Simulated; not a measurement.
Frequency calculation of CH₃In

The run: frequency calculation of CH₃In, SMILES C[In]. Method and program: PBE/def2-SVP, RKS, core potentials def2-SVP.

The geometry was optimised with PBE/def2-SVP. Figures and captions count atoms from 1; the log counts them from 0 in places.

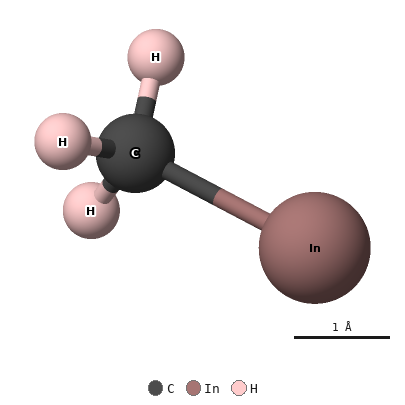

Fig. 1: The structure as given in the input (ball-and-stick view, seen at a tilt). Sticks mark near contacts. Bond lengths as drawn: C–H 1.11 Å and C–In 2.28 Å.

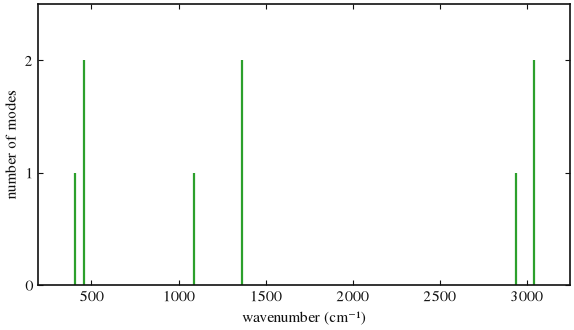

Fig. 2: Harmonic vibrational wavenumbers from the force constants; neighbouring modes closer than 12 cm⁻¹ are counted in one stick. 9 modes from 403 to 3041 cm⁻¹, none imaginary.

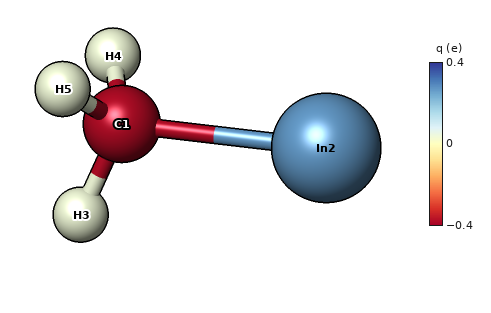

Fig. 3: Mulliken charges, as the colour of each atom (ball-and-stick view, seen at a tilt; atoms are numbered from 1 in the order of the input). By element: C −0.38, In +0.27 and H +0.04 e.

The input and output of the run follow.

## The input
```yaml
crystal:
  periodic: [false, false, false]
  atoms:
    - {symbol: C, position_ang: [-0.185454, 0.074222, -0.071616]}
    - {symbol: In, position_ang: [1.806106, -0.722808, 0.697492]}
    - {symbol: H, position_ang: [-0.989497, -0.040435, 0.688811]}
    - {symbol: H, position_ang: [-0.512395, -0.466024, -0.987655]}
    - {symbol: H, position_ang: [-0.118760, 1.155056, -0.327022]}
basis:
  gaussian: {orbitals: def2-SVP}
hamiltonian: {xc: pbe}
phonons: {temperatures: {t_min: 298.15, t_max: 298.15, t_step: 1}}
```

Launched with:
```bash
dft run job.yaml --threads 1 --pin off --max-ram 3480MiB --events-out events.jsonl --progress --plain --runs-dir runs
```

## What the program printed
```
Functional definition: PBE
  name "PBE"
  parameter kappa = 0.804
  parameter beta = 0.06672455060314922
  exchange = pbe_x(kappa = kappa, mu = beta*pi^2/3)
  correlation = pbe_c(beta = beta)
648 factors; their error is unknown
mean field evaluation 1: about -6247.5828 eV, gradient 5.9e1 eV
mean field evaluation 2: about -6194.8081 eV, gradient 1.1e2 eV
mean field evaluation 4: about -6256.8175 eV, gradient 7.2e0 eV
mean field evaluation 8: about -6257.0595 eV, gradient 1.3e-1 eV
mean field evaluation 16: about -6257.0595 eV, gradient 2.2e-5 eV
mean field -6257.05952306 eV, -229.9426962852 hartree, gradient 2.2e-5 eV, S^2 0.000000; 0 other end points of the search recorded, 0 dependent functions left out
the calculation of the forces begins
reference -6257.05955472 eV, -229.9426974486 hartree; 15, 15 occupied and 40, 40 virtual orbitals, 648 factors
these checks for a lower state are left out or cut short: stability, starts, cluster_reference, orbital_swaps, neighbouring_geometries, increment
648 factors; their error is unknown
mean field -6257.05943899 eV, -229.9426931955 hartree, gradient 6.9e-7 eV, S^2 0.000000; 0 other end points of the search recorded, 0 dependent functions left out
[... from here on the field's lines of each further geometry are left out, up to the last ...]
the calculation of the forces begins
reference -6257.05950031 eV, -229.9426954492 hartree; 15, 15 occupied and 40, 40 virtual orbitals, 648 factors
these checks for a lower state are left out or cut short: stability, starts, cluster_reference, orbital_swaps, neighbouring_geometries, increment
648 factors; their error is unknown
mean field evaluation 128: about -6257.0748 eV, gradient 1.3e-1 eV
mean field -6257.05946865 eV, -229.9426942855 hartree, gradient 1.3e-6 eV, S^2 0.000000; 0 other end points of the search recorded, 0 dependent functions left out
the calculation of the forces begins
reference -6257.05950031 eV, -229.9426954492 hartree; 15, 15 occupied and 40, 40 virtual orbitals, 648 factors
Total energy: -6257.05955472 eV, -229.9426974486 hartree
Atom 0 at    -0.185454     0.074222    -0.071616 Å, force    -0.000006     0.000019    -0.000007 eV/Å
Atom 1 at     1.806106    -0.722808     0.697492 Å, force    -0.000004     0.000002    -0.000002 eV/Å
Atom 2 at    -0.989497    -0.040435     0.688811 Å, force     0.000017     0.000005    -0.000025 eV/Å
Atom 3 at    -0.512395    -0.466024    -0.987655 Å, force     0.000002     0.000017     0.000025 eV/Å
Atom 4 at    -0.118760     1.155056    -0.327022 Å, force    -0.000008    -0.000042     0.000008 eV/Å
Dipole moment:     0.016837    -0.006738     0.006502 e Å
Vibrations: 402.86 456.60 456.62 1088.41 1364.64 1364.65 2937.21 3040.92 3040.92 cm⁻¹, zero-point energy 0.877363 eV
```

## Results in brief

- outcome: converged
- total energy: −229.942697 hartree
- basis functions: 55
- largest force: 0.000 eV/Å
- zero-point energy: 0.032242 hartree
- dipole moment: 0.09 D
- wavenumbers, lowest and highest: 403 and 3041 cm⁻¹
- hardware: 1 thread of Arm Neoverse V1, 24 GiB of memory available, shared host
- wall time: 14 s
- peak memory: 0.09 GiB
